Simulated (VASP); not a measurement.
# Electron bands of 1T-HfS₂ monolayer, by element

1T-HfS₂ monolayer, with a = 3.616 Å in the plane. An r²SCAN calculation by VASP (a plane-wave cutoff of 350 eV and 12 × 12 × 1 k-points). The size of the dots shows how much of each state lies on each element, as shares of the weight projected on atoms.

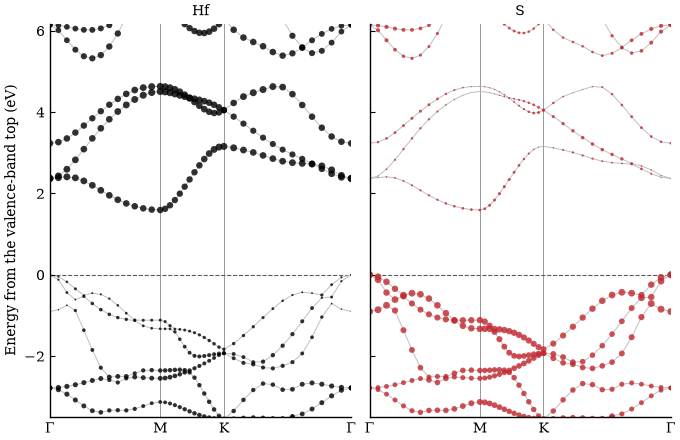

At the valence-band top, at Γ, 93 % of the weight lies on S and 7 % on Hf. At the conduction-band bottom, at M, 85 % of the weight lies on Hf and 15 % on S. On the lines shown, the highest filled state is at Γ, the lowest empty one at M. That makes an indirect gap of 1.59 eV. Vertical transitions start at 2.37 eV, at Γ. Spin–orbit coupling is left out.

Measured cost: 58 s on 4 MPI ranks of Intel Xeon Platinum 8488C (Sapphire Rapids), shared host (VASP, SCF and bands, r2SCAN+rVV10, HfS2, 3 atoms, k-mesh 12×12×1, cutoff 350 eV).
